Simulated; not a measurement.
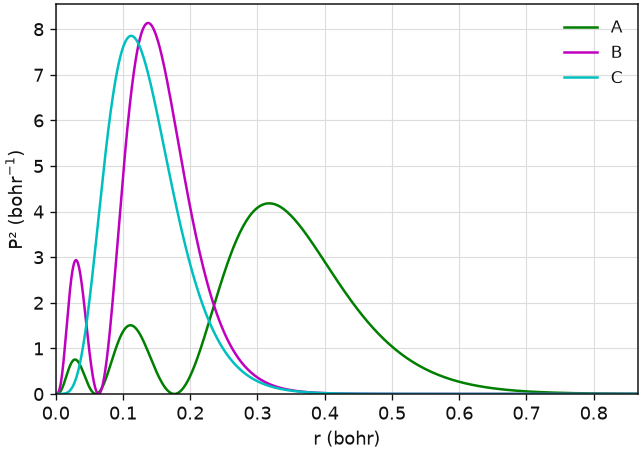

The neptunium ion Np³⁴⁺; electrons: [Kr] 4d10 4f13. Computed with the in-house radial solver: scalar-relativistic Kohn-Sham, PBEsol, spin-unpolarised, spherical densities, point nucleus.

The plot shows the radial probability densities P² of 4p, 3d and 3p.

Which curve belongs to which orbital?

Answer. A is 4p; B is 3p; C is 3d. 3d: outer maximum at 0.112 bohr, ⟨r⟩ = 0.136 bohr, 0 nodes, eigenvalue −4750 eV; 3p: outer maximum at 0.137 bohr, ⟨r⟩ = 0.150 bohr, 1 node, eigenvalue −5656 eV; 4p: outer maximum at 0.317 bohr, ⟨r⟩ = 0.333 bohr, 2 nodes, eigenvalue −2112 eV.

Run time: the run behind this took 0.14 s of wall time on one thread (processor not recorded).
